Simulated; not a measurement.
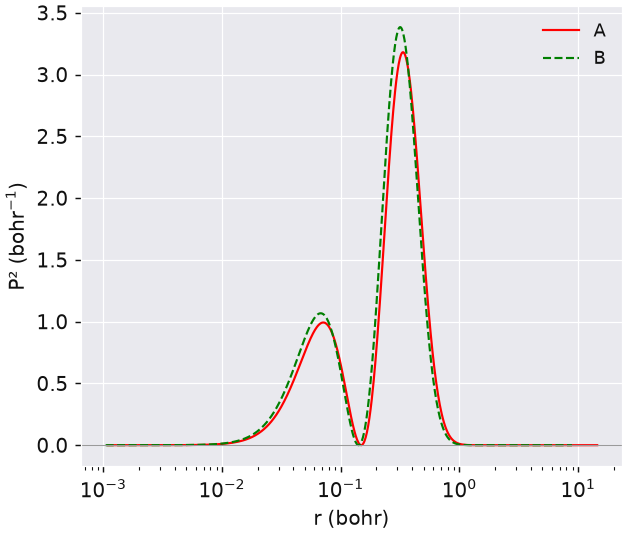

Two nuclei with the same 46 electrons, [Kr] 4d10, were computed: Cd²⁺; Pd. All numbers are computed, not measured: scalar-relativistic Kohn-Sham, LB94 model potential, spin-unpolarised, spherical densities, finite nucleus (the in-house radial solver).

The plot shows P² of the 3p orbital in both runs (large components where relativistic).

Q: Assign A and B.

Answer: A is Pd (⟨r⟩ = 0.378 bohr, eigenvalue −532.3 eV); B is Cd²⁺ (⟨r⟩ = 0.357 bohr, eigenvalue −639.9 eV). The larger nuclear charge pulls the orbital in.

Timing: two timed runs behind this needed 2.4 s of wall time each, on one thread (processor not recorded).
